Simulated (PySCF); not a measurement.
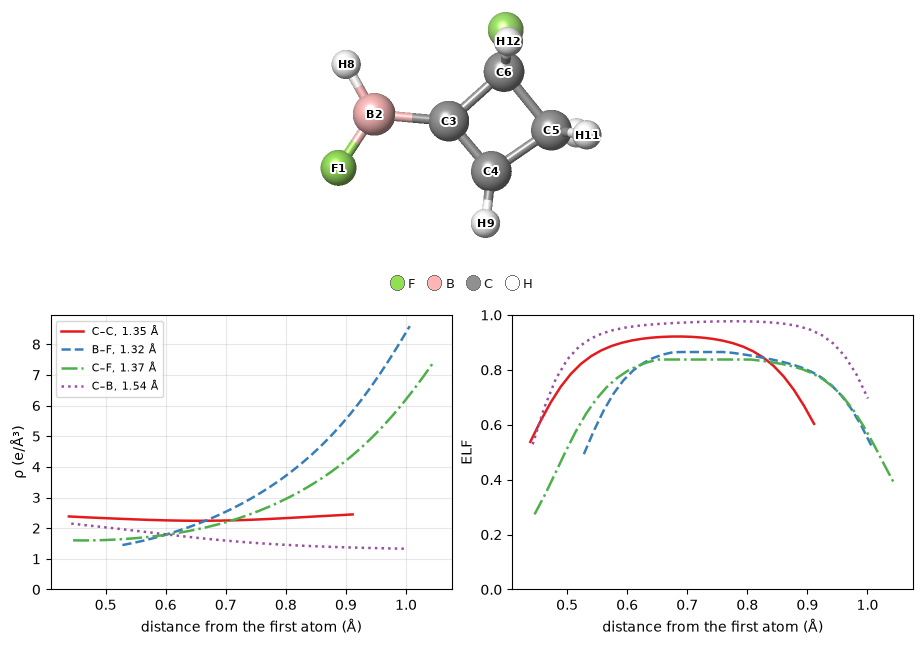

The picture shows: C4H5BF2. Total electron density and electron localisation function along straight lines between neighbouring atoms. The curves leave out the atomic cores. The structure is drawn too.

Geometry: GFN2-xTB.

These are results of wB97X-D/def2-SVPD, SCF density, gas phase in PySCF, not measurements.

```
atom    x (Å)    y (Å)    z (Å)
   F   2.8507  -0.2501  -0.9557
   B   2.0882  -0.1904   0.1197
   C   0.5708  -0.0081  -0.0673
   C  -0.2576   0.1380  -1.1230
   C  -1.5223   0.1422  -0.3231
   C  -0.5918   0.0542   0.9112
   F  -0.7791  -1.0532   1.6985
   H   2.6228  -0.2808   1.1598
   H  -0.0898   0.2398  -2.1800
   H  -2.1404  -0.7451  -0.4508
   H  -2.1473   1.0317  -0.3933
   H  -0.6031   0.9209   1.5780
```

### What kind of bonding do the profiles show?

C–C (1.35 Å): ρ at the midpoint is about 2.2 e/Å³; the ELF peaks at about 0.90 between the atoms; localised, covalent bonding.
B–F (1.32 Å): ρ is about 2.2 e/Å³ halfway; the ELF peaks at about 0.85 between the atoms (a shared but strongly polarised pair).
C–F (1.37 Å): ρ at the midpoint is about 2.1 e/Å³, with its minimum of 1.6 e/Å³ about 0.5 Å from C; the ELF peaks at about 0.85 between the atoms; a polar covalent bond.
C–B (1.54 Å): the density is about 1.5 e/Å³ at the midpoint; the ELF peaks at about 1 between the atoms, as expected for a covalent bond.

Time and hardware: the TDDFT wB97X-D/def2-SVPD run behind this (12 atoms in its input) took 58 s of wall time on one thread of Arm Neoverse N1, with a peak memory of 0.75 GiB. The host was shared with other jobs.
